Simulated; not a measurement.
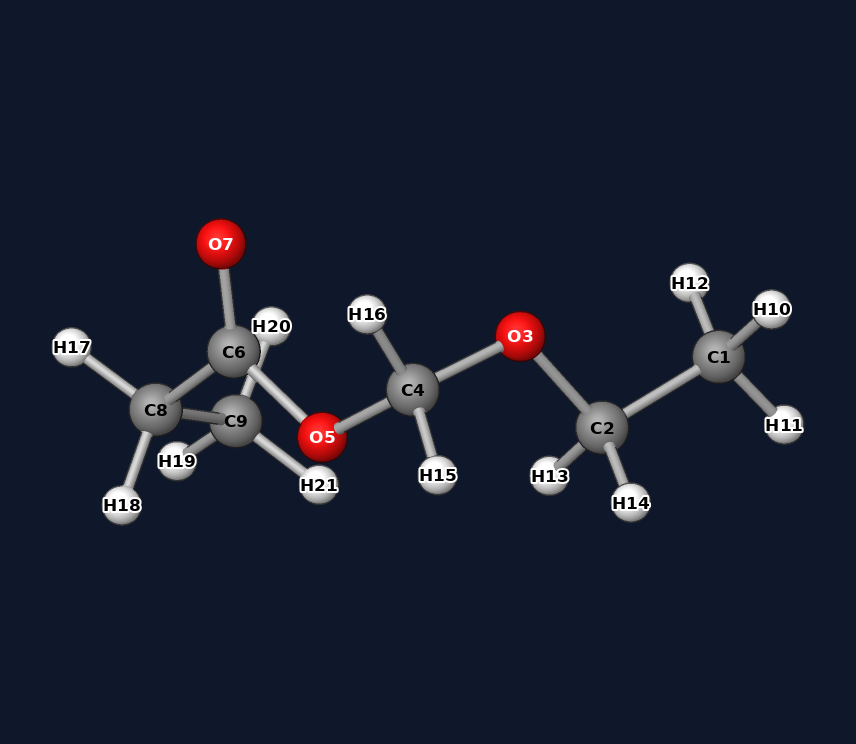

The questions are on Mulliken charges. Computed geometry: PBE0-D4/def2-TZVP optimisation. No frequency run is at hand to confirm it as a minimum. Method: RKS PBE-D4/def2-TZVPP.

Give the Mulliken charges atom by atom.

```tsv
atom	value (e)
C1	−0.24
C2	0.00
O3	−0.23
C4	0.10
O5	−0.21
C6	0.22
O7	−0.27
C8	−0.09
C9	−0.28
H10	0.09
H11	0.08
H12	0.09
H13	0.08
H14	0.06
H15	0.07
H16	0.10
H17	0.08
H18	0.08
H19	0.09
H20	0.10
H21	0.09
```

Mulliken values depend strongly on the basis set and can even reverse the polarity of a bond.

Time and hardware: the PBE-D4/def2-TZVPP single point behind this needed 10 s (wall time) on one NVIDIA H100 GPU, with 4 threads of AMD EPYC 7R13. Shared host and GPU; development build.
